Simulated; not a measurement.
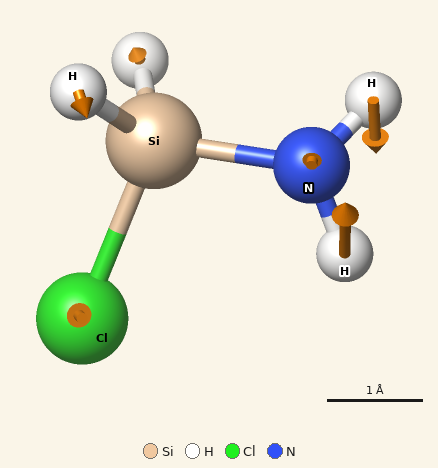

This is a relaxation of SiNH$_{4}$Cl. The starting structure is drawn; orange arrows show the displacements, at their true length. The two geometries are superimposed by the best rigid fit.

Style: ball-and-stick. Shown at a tilt.

It is one of the separated products of a reaction.

Method: RKS PBE0-D4/def2-TZVP. Settings: force threshold 0.005 eV/Å; at most 200 steps.

Question: Atoms of which element are displaced furthest, and by how much?

Answer: Hydrogen: up to 0.98 Å, against 0.35 Å for chlorine.

Question: What did the optimiser do to the structure, and how much energy did it gain?

Answer: The atom that moves furthest after the best rigid fit is an H atom (0.98 Å). By element the largest moves are H 0.98 Å, Cl 0.35 Å, N 0.21 Å, Si 0.05 Å. Among the contacts that change: N–Si 1.741 → 1.701 Å, Cl–Si 2.061 → 2.072 Å, H–N 1.013 → 1.007 Å. Bond angles that change, for instance: Cl–Si–N 105.7° → 115.3°, Si–N–H 114.6° → 120.4°, H–Si–N 113.2° → 108.4°. Among other motions, groups turn about N–Si by about 75°. After 11 accepted moves (12 points after the start) the energy has fallen by 16.2 kJ/mol. The largest force component goes from 0.84 to 0.0022 eV/Å. The line search rejected the trial step at point 5 of the run, counted from 0.

Time and hardware: the PBE0-D4/def2-TZVP relaxation behind this (7 atoms in its input) took 9.5 s on 8 threads of Arm Neoverse V1. Launch command: `dft run in.yaml --threads 8 --pin off --events-out ev --progress --plain --max-ram 19148MiB`. The host was shared with other jobs. The program was a development build.
